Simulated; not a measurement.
# 1T-ZrSe2 bilayer (AB) in a perpendicular field, part 2 of 4

Wanted: the out-of-plane response of the 1T-ZrSe2 bilayer (AB). A positive field points along +c.

Plane-wave DFT, PBE-D3(BJ), built-in PAW (the session's first sound run).

So far. Step 2 (Relaxation): The lattice constant a goes from 3.800 to 3.749 Å.

**3. Single point, field 0, start network**

A sawtooth potential applies the field, turning back in the middle of the vacuum. With the dipole correction the typed value is the field outside the slab. The induced dipole is small, so the SCF threshold is tight.

The cell differs from the one that the last finished run ended in (c 51.027 → 27.439 Å).

Contents of input.yaml:

```yaml
crystal:
  lattice:
    - [3.748570015, 0.0, 0.0]
    - [-1.8742850075, 3.2463568608, 0.0]
    - [0.0, 0.0, 27.439026628]
  atoms:
    - { symbol: Se, position: [0.6666666667, 0.3333333333, 0.3279999733] }
    - { symbol: Zr, position: [0.0, 0.0, 0.386192841] }
    - { symbol: Se, position: [0.3333333333, 0.6666666667, 0.4442411247] }
    - { symbol: Se, position: [0.0, 0.0, 0.5557588753] }
    - { symbol: Zr, position: [0.3333333333, 0.6666666667, 0.613807159] }
    - { symbol: Se, position: [0.6666666667, 0.3333333333, 0.6720000267] }
kpoints:
  mp_grid: { grid: [12, 12, 1] }
  band_path:
    path: [[0, 0, 0], [0.5, 0, 0], [0.33333333, 0.33333333, 0], [0, 0, 0]]
    npoints: 16
hamiltonian:
  xc: pbe
  dispersion: d3bj
scf:
  occupations: { method: fermi_dirac, width: 0.02585 }
  convergence: { dr2_threshold: 1.0e-10 }
efield:
  axis: 3
  dipole_correction: true
  ramp_position: 0.97
  ramp_width: 0.06
  amplitude: 0
output:
  dos: { projected: true, e_range: [-6, 5] }
  bader: true
  write_potential: true
  write_density: true
  volumetric_format: npy
  elf: true
```

The run is started by

```bash
$ dft run input.yaml --threads 4 --pin off --max-ram 12288MiB --backend cpu --events-out ev --progress --plain --runs-dir out
```

Numbers of over 12 decimals in the logs are rounded to 6 here.

Output:

```text
[...]
Crystal: 6 atoms, lattice volume = 333.911 Å³
Basis set: ecut = 420 eV, 6595 PW (Γ)
Bands: 53, of which v1, the nominal top of the filled ones, is band 44 counted from 1 (43 counted from 0)
Symmetry: 6 space group operations
k-points: 19 of 144 (time reversal used)
[...]
SCF iter   1: F=—  HF=-30254.030919 eV  |F-HF|=—  |Δ(HF+E_count)|=         —  Δρ=9.82e-4  dr2=2.06e-2  ethr=1.77e-3  p=0.000 e·Å  D=6.95e-14 V/Å  ΔV_dip=-0.00 eV  dr2_dipole=1.16e-7  V_vac-E_F(+/−)=5.29/5.29 eV  ⟨swp⟩=7.3  Hψ=3684  notcnv=0
efield: sawtooth ramp at fractional position 0.9700 (set: `efield.ramp_position`, or a place that a band, a saddle search or an elastic batch's reference lends), width 0.0600; the density the first Hamiltonian is built on has a dipole p = 0.000 e·Å; the dipole correction subtracts the counter field D = 6.95e-14 V/Å, which shifts the + side's vacuum level by -0.00 eV against the − side's; the planar-averaged density in the ramp window peaks in size at 5.8e-6 e/Å³
[...]
SCF iter   2: F=—  HF=-30254.029055 eV  |F-HF|=—  |Δ(HF+E_count)|=   1.86e-3  Δρ=7.56e-4  dr2=9.79e-3  ethr=2.34e-5  p=0.000 e·Å  D=5.46e-5 V/Å  ΔV_dip=-0.00 eV  dr2_dipole=3.86e-7  V_vac-E_F(+/−)=5.40/5.40 eV  ⟨swp⟩=2.1  Hψ=1710  notcnv=0  defer=59
[...]
SCF iter  11: F=-30254.029065 eV  HF=-30254.029065 eV  |F-HF|=5.09e-11  |Δ(HF+E_count)|=  4.26e-10  Δρ=8.72e-8  dr2=7.82e-11  ethr=1.00e-12  p=0.000 e·Å  D=7.22e-8 V/Å  ΔV_dip=-0.00 eV  dr2_dipole=1.24e-12  V_vac-E_F(+/−)=5.39/5.39 eV  ⟨swp⟩=10.4  Hψ=3270  notcnv=0
SCF 1 converged in 11 iterations: F = -30254.029065 eV  dr2 = 7.82e-11
[...]
NSCF: frozen V_eff on 49 k-points
efield: sawtooth ramp at fractional position 0.9700 (kept from the solve that this one continues, or follows in the run), width 0.0600; the density the first Hamiltonian is built on has a dipole p = 0.000 e·Å; the dipole correction subtracts the counter field D = 7.22e-8 V/Å, which shifts the + side's vacuum level by -0.00 eV against the − side's; the planar-averaged density in the ramp window peaks in size at 7.0e-6 e/Å³
WARN: The output density's exchange-correlation potential varies sharply where the density is thin. Do not read a vacuum level from v_tot or v_xc, or from such a field of the output density. On a cell that repeats whose density bears no net charge and no dipole along the vacuum's axis use v_es (v_loc + v_h of the components); under efield.dipole_correction with no amplitude use v_es + v_field, which holds any externa [...]
SCF converged after 11 iterations
Free energy (F): -30254.029065 eV
[...]
Internal energy: -30254.028885 eV  (E = F + TS)
E sigma→0 (E₀):  -30254.028975 eV
Entropy (-TS):   -0.000180 eV (-0.030 meV/atom)
Fermi energy:    1.196358 eV
Dipole field:    D = -0.000001 V/Å  (p = -0.000002 e·Å, saw-weighted, corrected)
Work function:   Φ+ = 5.3914 eV   Φ− = 5.3914 eV
Levels:          The Fermi level and band energies are counted from a zero that moves with the ramp; work functions are not
[...]
--- Band table (eV; the first three rows and the last of 19) ---
  k-point 0: bands = [... 40 lower, 1.0020, 1.0020, 1.0995, 1.0995, 2.1630, 2.1630, 2.1749, 2.1749, ... 5 higher]
  k-point 1: bands = [... 40 lower, 0.5022, 0.5561, 0.7372, 0.8362, 2.2110, 2.2592, 2.4365, 2.4758, ... 5 higher]
  k-point 2: bands = [... 40 lower, 0.0578, 0.3190, 0.4239, 0.5592, 2.0426, 2.1511, 2.8970, 2.9547, ... 5 higher]
  k-point 18: bands = [... 40 lower, -1.1527, -1.1363, -0.7504, -0.7504, 2.9757, 2.9757, 3.3474, 3.4767, ... 5 higher]
--- Bader charges: 6 sites ---
  site symbol  charge [e]  shift [e]
     0     Se     -0.9503     0.0004
     1     Zr      1.8999     0.0009
     2     Se     -0.9495     0.0004
     3     Se     -0.9496     0.0004
     4     Zr      1.8999     0.0009
     5     Se     -0.9503     0.0004
  estimated error of the sums over rays = 6.9e-4 e
```

Run time: 35 s. Hardware: 4 threads of Arm Neoverse V1, shared host; peak memory 1.1 GiB.

This step gave:

```yaml
energy_at_zero_smearing: -30254.0290 eV
dipole_along_the_normal: -2.01e-6 e·Å
gap_along_the_path: 0.2090 eV
smallest_direct_gap_along_the_path: 1.063 eV
ionisation_energy_upper_face: 5.488 eV
electron_affinity_upper_face: 5.279 eV
gap_the_smaller_of_path_and_mesh: 0.2090 eV
```

Running mean over a fixed 2.7 Å (it still follows the layers) of the planar mean; the ramp of the sawtooth is left out. The electron's electrostatic potential energy less the Fermi level by z:

```
z (Å)  electron's electrostatic potential energy less the Fermi level (eV)
    4                                                                 5.39
    5                                                                 5.39
    6                                                                 5.36
    7                                                                 4.63
    8                                                                 1.80
    9                                                                -2.59
   10                                                                -7.14
   11                                                                -7.38
   12                                                                -3.86
   13                                                                0.736
   14                                                                 1.37
   15                                                                -1.30
   16                                                                -6.66
   17                                                                -7.53
   18                                                                -5.30
   19                                                                0.189
   20                                                                 3.53
   21                                                                 5.26
   22                                                                 5.38
   23                                                                 5.39
   24                                                                 5.39
```

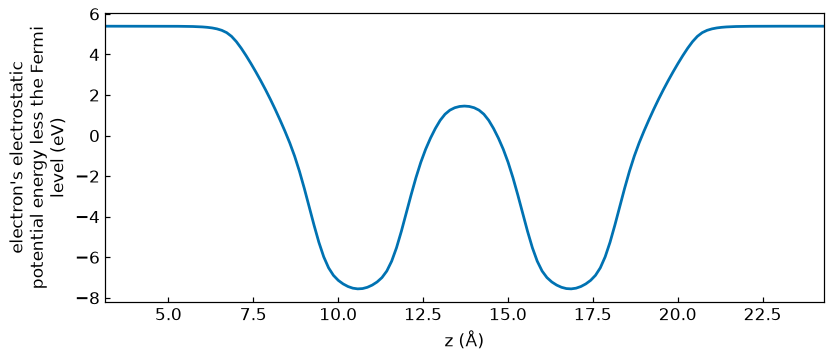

Electron's electrostatic potential energy less the Fermi level, plotted against z.

The density of states has structure finer than the step of the table below, so its rows give means over 0.25 eV, whole bins alone (the curve runs from -6 to 2.11 eV). Peaks (eV: height): -3.740: 17.7, -3.440: 10.5, -2.990: 12.3, -2.690: 28.2, -2.610: 15.2, -2.420: 14.2, -1.620: 8.91.

Table of density of states by energy, zero at the Fermi level of the run, which the smearing sets inside the gap; means over each step:

```
energy (eV)  density of states (states/eV a cell)
      -5.00                                     0
      -4.75                                 0.954
      -4.50                                  3.01
      -4.25                                  4.34
      -4.00                                  4.86
      -3.75                                  8.25
      -3.50                                  7.12
      -3.25                                  3.50
      -3.00                                  6.32
      -2.75                                  10.0
      -2.50                                  11.7
      -2.25                                  5.00
      -2.00                                  4.63
      -1.75                                  5.70
      -1.50                                  7.02
      -1.25                                  5.90
      -1.00                                  3.63
      -0.75                                  2.54
      -0.50                                  1.00
      -0.25                                 0.332
       0.00                                0.0127
       0.25                                 0.813
       0.50                                  2.22
       0.75                                  3.04
       1.00                                  5.34
       1.25                                  3.50
       1.50                                  3.35
       1.75                                  4.04
```

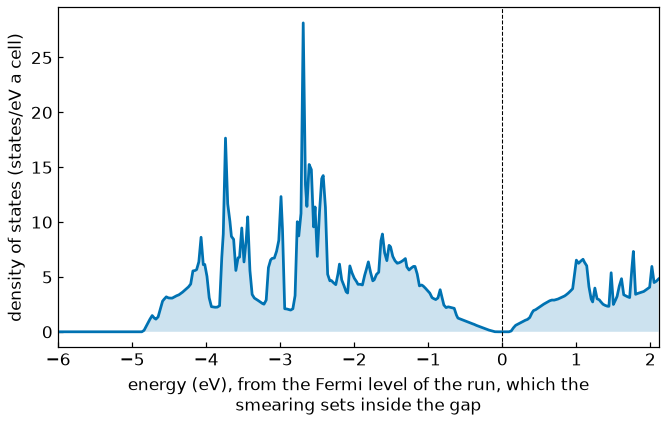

Density of states, plotted against energy.

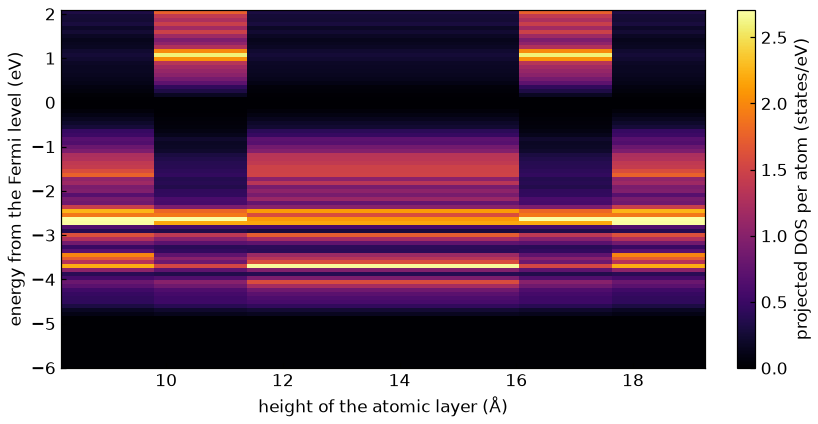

Projected DOS per atom over height of the atomic layer and energy from the Fermi level. Layers: Se Zr Se Se Zr Se from below.

The electronic bands at the labelled points (eV, zero at the Fermi level of the run, which the smearing sets inside the gap):

```
point  band 41  band 42  band 43  band 44  band 45  band 46  band 47  band 48
    Γ    -0.19    -0.19    -0.10    -0.10     0.97     0.97     0.98     0.98
    M    -1.80    -1.62    -1.29    -1.12     0.11     0.36     2.54     2.54
    K    -2.35    -2.33    -1.95    -1.95     1.78     1.78     2.15     2.28
    Γ    -0.19    -0.19    -0.10    -0.10     0.97     0.97     0.98     0.98
```

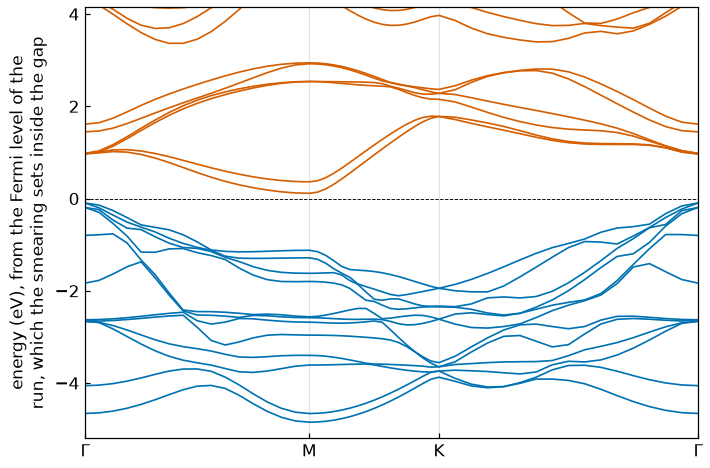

Electronic bands along the path; lines of filled and empty bands in two colours.

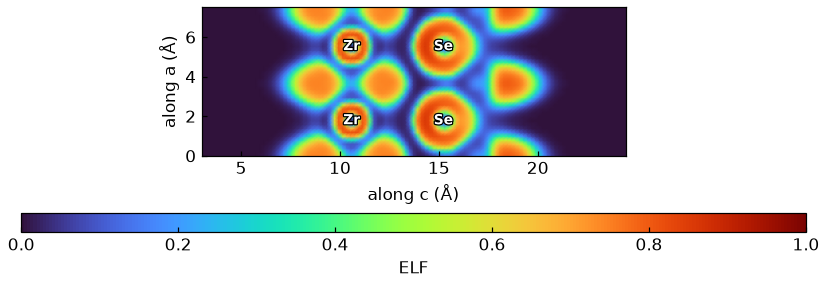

ELF in the ca plane at fractional y = 0.000, with atoms of Zr and Se within 0.2 Å of it. It is the smooth field of the valence electrons, not physical close to the nuclei. The map starts off the cell's origin, so that atoms lie inside it. The far vacuum is left out of the map.

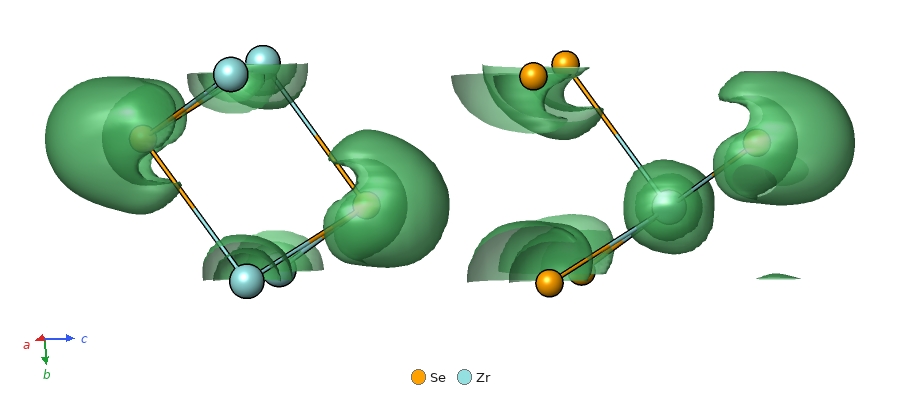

Surface of ELF = 0.78. Bonds to atoms that aren't drawn are left out.

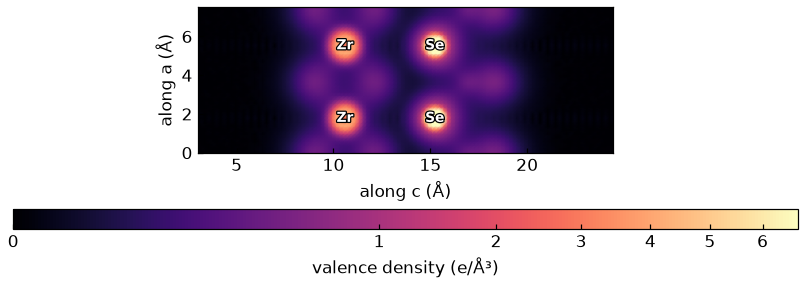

Valence density in the ca plane at fractional y = 0.000, with atoms of Zr and Se within 0.2 Å of it. It is the smooth field of the valence electrons, not physical close to the nuclei. The map starts off the cell's origin, so that atoms lie inside it. The colour scale is stretched toward low values. The far vacuum is left out of the map.

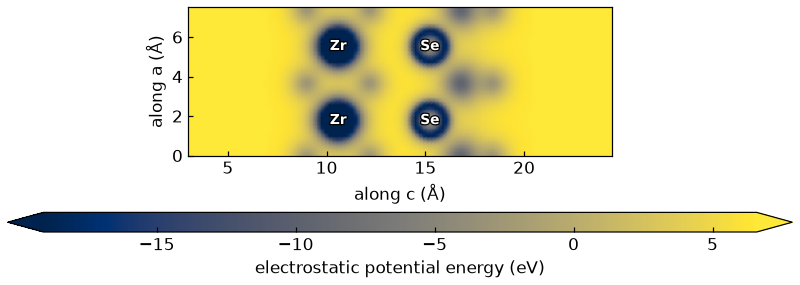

Electrostatic potential energy in the ca plane at fractional y = 0.000, with atoms of Zr and Se within 0.2 Å of it. With pseudopotentials it is smooth inside the atoms' cores, unlike the true potential. The map starts off the cell's origin, so that atoms lie inside it. The far vacuum is left out of the map.

The gap is 0.21 eV, with the valence edge 5.49 eV and the conduction edge 5.28 eV under the upper vacuum level.

**4. Atoms held, field 0.1 V/Å**

Changes to input.yaml since step 3:

```diff
@@ -26,8 +26,6 @@
   dipole_correction: true
-  ramp_position: 0.97
-  ramp_width: 0.06
-  amplitude: 0
+  ramp_position: 0.9599
+  ramp_width: 0.0802
+  amplitude: 0.1
 output:
-  dos: { projected: true, e_range: [-6, 5] }
-  bader: true
   write_potential: true
@@ -35,2 +33 @@
   volumetric_format: npy
-  elf: true
```

Output:

```text
[...]
Crystal: 6 atoms, lattice volume = 333.911 Å³
Basis set: ecut = 420 eV, 6595 PW (Γ)
Bands: 53, of which v1, the nominal top of the filled ones, is band 44 counted from 1 (43 counted from 0)
Symmetry: 6 space group operations
k-points: 19 of 144 (time reversal used)
[...]
k-point 0: bands = [... 40 lower, 0.9859, 0.9859, 1.1147, 1.1147, 2.1267, 2.1267, 2.2107, 2.2107, ... 5 higher]
  k-point 1: bands = [... 40 lower, 0.5023, 0.5646, 0.7213, 0.8512, 2.1867, 2.2829, 2.4098, 2.5019, ... 5 higher]
  k-point 2: bands = [... 40 lower, 0.0545, 0.3039, 0.4383, 0.5621, 2.0281, 2.1650, 2.8748, 2.9763, ... 5 higher]
  k-point 18: bands = [... 40 lower, -1.1984, -1.0913, -0.7601, -0.7375, 2.9346, 3.0159, 3.3392, 3.4358, ... 5 higher]
[key lines of the parts left out:]
SCF converged after 15 iterations
Free energy (F): -30254.032661 eV
Fermi energy:    1.200105 eV
Dipole field:    D = 0.039007 V/Å  (p = 0.071980 e·Å, saw-weighted, corrected)
```

The job ended after 24 s (4 threads; peak memory 0.96 GiB).

The dipole is 0.0720 e·Å, and the gap 0.187 eV.

**5. Single point, field -0.1 V/Å**

Changes to input.yaml since step 4:

```diff
@@ -28,3 +28,3 @@
   ramp_width: 0.0802
-  amplitude: 0.1
+  amplitude: -0.1
 output:
```

Output:

```text
[...]
Crystal: 6 atoms, lattice volume = 333.911 Å³
Basis set: ecut = 420 eV, 6595 PW (Γ)
Bands: 53, of which v1, the nominal top of the filled ones, is band 44 counted from 1 (43 counted from 0)
Symmetry: 6 space group operations
k-points: 19 of 144 (time reversal used)
[...]
k-point 0: bands = [... 40 lower, 0.9859, 0.9859, 1.1147, 1.1147, 2.1267, 2.1267, 2.2107, 2.2107, ... 5 higher]
  k-point 1: bands = [... 40 lower, 0.5023, 0.5646, 0.7213, 0.8512, 2.1867, 2.2829, 2.4098, 2.5019, ... 5 higher]
  k-point 2: bands = [... 40 lower, 0.0545, 0.3039, 0.4383, 0.5621, 2.0281, 2.1650, 2.8748, 2.9763, ... 5 higher]
  k-point 18: bands = [... 40 lower, -1.1984, -1.0913, -0.7601, -0.7375, 2.9346, 3.0159, 3.3392, 3.4358, ... 5 higher]
[key lines of the parts left out:]
SCF converged after 15 iterations
Free energy (F): -30254.032661 eV
Fermi energy:    1.200105 eV
Dipole field:    D = -0.039007 V/Å  (p = -0.071979 e·Å, saw-weighted, corrected)
```

Run time: 24 s. Hardware: 4 threads; peak memory 0.96 GiB; 94 s of CPU time.

The dipole is -0.0720 e·Å, and the gap 0.187 eV.

**6. Single point, field 0.2 V/Å**

Changes to input.yaml since step 5:

```diff
@@ -28,3 +28,3 @@
   ramp_width: 0.0802
-  amplitude: -0.1
+  amplitude: 0.2
 output:
```

Output:

```text
[...]
Crystal: 6 atoms, lattice volume = 333.911 Å³
Basis set: ecut = 420 eV, 6595 PW (Γ)
Bands: 53, of which v1, the nominal top of the filled ones, is band 44 counted from 1 (43 counted from 0)
Symmetry: 6 space group operations
k-points: 19 of 144 (time reversal used)
[...]
k-point 0: bands = [... 40 lower, 0.9553, 0.9553, 1.1426, 1.1426, 2.0889, 2.0889, 2.2469, 2.2469, ... 5 higher]
  k-point 1: bands = [... 40 lower, 0.5042, 0.5831, 0.6911, 0.8789, 2.1514, 2.3166, 2.3736, 2.5364, ... 5 higher]
  k-point 2: bands = [... 40 lower, 0.0457, 0.2744, 0.4653, 0.5695, 1.9998, 2.1917, 2.8405, 3.0089, ... 5 higher]
  k-point 18: bands = [... 40 lower, -1.2476, -1.0443, -0.7663, -0.7235, 2.8971, 3.0509, 3.3197, 3.3987, ... 5 higher]
[key lines of the parts left out:]
SCF converged after 14 iterations
Free energy (F): -30254.043479 eV
Fermi energy:    1.204972 eV
Dipole field:    D = 0.078329 V/Å  (p = 0.144541 e·Å, saw-weighted, corrected)
```

Elapsed: 25 s, on 4 threads; peak memory 0.96 GiB; 94 s of CPU time.

The dipole is 0.145 e·Å, and the gap 0.142 eV.

**7. Atoms held, field -0.2 V/Å**

Changes to input.yaml since step 6:

```diff
@@ -28,3 +28,3 @@
   ramp_width: 0.0802
-  amplitude: 0.2
+  amplitude: -0.2
 output:
```

Output:

```text
[...]
Crystal: 6 atoms, lattice volume = 333.911 Å³
Basis set: ecut = 420 eV, 6595 PW (Γ)
Bands: 53, of which v1, the nominal top of the filled ones, is band 44 counted from 1 (43 counted from 0)
Symmetry: 6 space group operations
k-points: 19 of 144 (time reversal used)
[...]
k-point 0: bands = [... 40 lower, 0.9553, 0.9553, 1.1426, 1.1426, 2.0889, 2.0889, 2.2469, 2.2469, ... 5 higher]
  k-point 1: bands = [... 40 lower, 0.5042, 0.5831, 0.6911, 0.8789, 2.1514, 2.3166, 2.3736, 2.5364, ... 5 higher]
  k-point 2: bands = [... 40 lower, 0.0457, 0.2744, 0.4653, 0.5695, 1.9998, 2.1917, 2.8405, 3.0089, ... 5 higher]
  k-point 18: bands = [... 40 lower, -1.2476, -1.0443, -0.7663, -0.7235, 2.8971, 3.0509, 3.3197, 3.3987, ... 5 higher]
[key lines of the parts left out:]
SCF converged after 14 iterations
Free energy (F): -30254.043479 eV
Fermi energy:    1.204972 eV
Dipole field:    D = -0.078329 V/Å  (p = -0.144541 e·Å, saw-weighted, corrected)
```

The job ended after 24 s (4 threads; peak memory 0.96 GiB).

The dipole is -0.145 e·Å, and the gap 0.142 eV.

**8. Atoms held, field 0.35 V/Å**

Changes to input.yaml since step 7:

```diff
@@ -26,6 +26,8 @@
   dipole_correction: true
-  ramp_position: 0.9599
-  ramp_width: 0.0802
-  amplitude: -0.2
+  ramp_position: 0.9386
+  ramp_width: 0.1229
+  amplitude: 0.35
 output:
+  dos: { projected: true, e_range: [-6, 5] }
+  bader: true
   write_potential: true
@@ -33 +35,2 @@
   volumetric_format: npy
+  elf: true
```

Output:

```text
[...]
Crystal: 6 atoms, lattice volume = 333.911 Å³
Basis set: ecut = 420 eV, 6595 PW (Γ)
Bands: 53, of which v1, the nominal top of the filled ones, is band 44 counted from 1 (43 counted from 0)
Symmetry: 6 space group operations
k-points: 19 of 144 (time reversal used)
[...]
k-point 18: bands = [... 40 lower, -1.3084, -0.9902, -0.7721, -0.7067, 2.8544, 3.0872, 3.2878, 3.3564, ... 5 higher]
--- Bader charges: 6 sites ---
  site symbol  charge [e]  shift [e]
     0     Se     -0.9692     0.0004
     1     Zr      1.8985     0.0009
     2     Se     -0.9419     0.0004
     3     Se     -0.9560     0.0004
     4     Zr      1.8989     0.0009
     5     Se     -0.9302     0.0004
  estimated error of the sums over rays = 8.5e-4 e
[key lines of the parts left out:]
SCF converged after 14 iterations
Free energy (F): -30254.073445 eV
Fermi energy:    1.205798 eV
Dipole field:    D = 0.138419 V/Å  (p = 0.255426 e·Å, saw-weighted, corrected)
```

Run time: 36 s. Hardware: 4 threads; peak memory 1.1 GiB; 2.4 min of CPU time.

The dipole is 0.255 e·Å, and the gap 0.079 eV.

(Continued in part 3 of 4.)

[Logs are printed without paths, hosts, clocks, repeated set-up lines and the standing remarks that a program may print on its own settings, such as how far it seeks lower states.]

[Hosts, paths, dates, database ids (printed as entryN), source tags and the programs' standing remarks are cut or masked in the printed files.]

[Maps of the electrostatic potential energy from the program leave out the sawtooth potential of an applied field or a dipole correction, so their vacuum need not be flat; planar profiles and work functions include it.]
